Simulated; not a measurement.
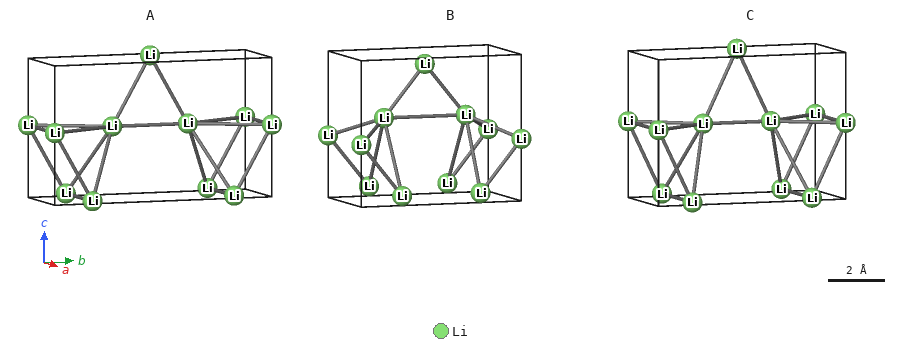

3 geometries from one relaxation of a crystal of Li (a generated structure, set up in Imm2) (coarse preliminary run), in shuffled order. Style: ball-and-stick. Shown: the conventional cell (2 times the calculation's cell), slightly off an axis. Lengths and directions refer to the drawn axes.

All numbers below come from DFT PBE, scalar-relativistic, plane waves, PAW. Set-up: plane-wave cutoff 420 eV; k-point mesh 6 × 6 × 6; occupations gaussian; smearing width 0.1 eV; no spin polarisation; cell and atoms relaxed; force threshold 0.04 eV/Å; at most 70 steps.

Question: Put them in the order of the run, from the start to the converged end.

Answer: B, C, A. They are steps 0, 4, 12, at +328 meV per atom, +59.0 meV per atom relative to the last. The energy falls by 328 meV per atom in 10 accepted moves (12 points after the start). The largest force component goes from 0.57 to 0.00093 eV/Å. Pressure: 3.36 GPa at the start and 0.05 GPa at the end. At 2 points the geometry stayed and the basis and grid were re-selected for the new cell (energy shift of 3.7 meV per atom at most each time). The largest moves relative to the cell, 0.72 Å, are those of Li atoms. Cell: a 3.516 → 2.825 Å (−19.7 %), b 6.198 → 8.405 Å (+35.6 %), c 5.353 → 5.091 Å (−4.9 %). Volume +3.6 %. Among the contacts that change: Li–Li 3.781 → 2.935 Å, Li–Li 3.516 → 2.825 Å, Li–Li 2.444 → 3.084 Å, Li–Li 2.485 → 2.935 Å. Bond angles that change, for instance: Li–Li–Li 76.8° → 125.5°, Li–Li–Li 143.8° → 180.0°, Li–Li–Li 128.4° → 152.7°. The space group (tolerance 0.01 Å) goes from Imm2 (No. 44) to Immm (No. 71). Cost: 39 s on 1 thread of Arm Neoverse V1, on a shared host, peak memory 0.33 GiB.
